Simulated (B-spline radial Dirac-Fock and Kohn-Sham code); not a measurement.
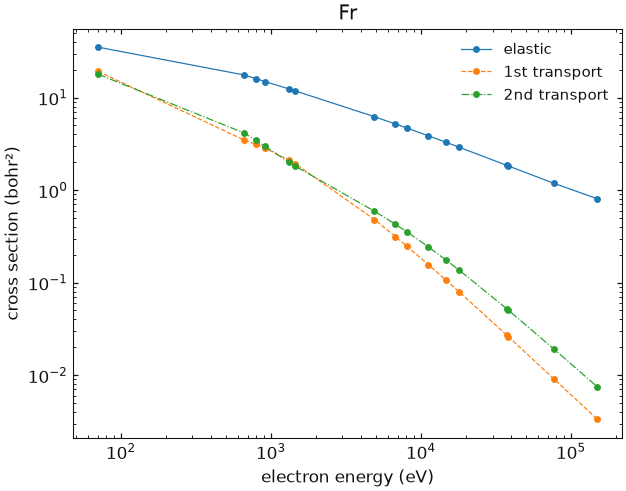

Fig. 1. Integrated elastic and transport cross sections for electrons against energy. Species: neutral francium. Computed with a B-spline radial code: Dirac partial waves in the static Dirac–Fock field with Furness–McCarthy exchange, no polarisation or absorption.

Summarise the result.

The elastic and first transport cross sections are 35.1 and 19.2 bohr² at 70.4 eV, 4.68 and 0.246 bohr² at 8.09 keV and 0.807 and 0.00333 bohr² at 150 keV. Their ratio rises overall from 1.8 to 240 as the scattering turns forward. The model is rough under about 200 eV.
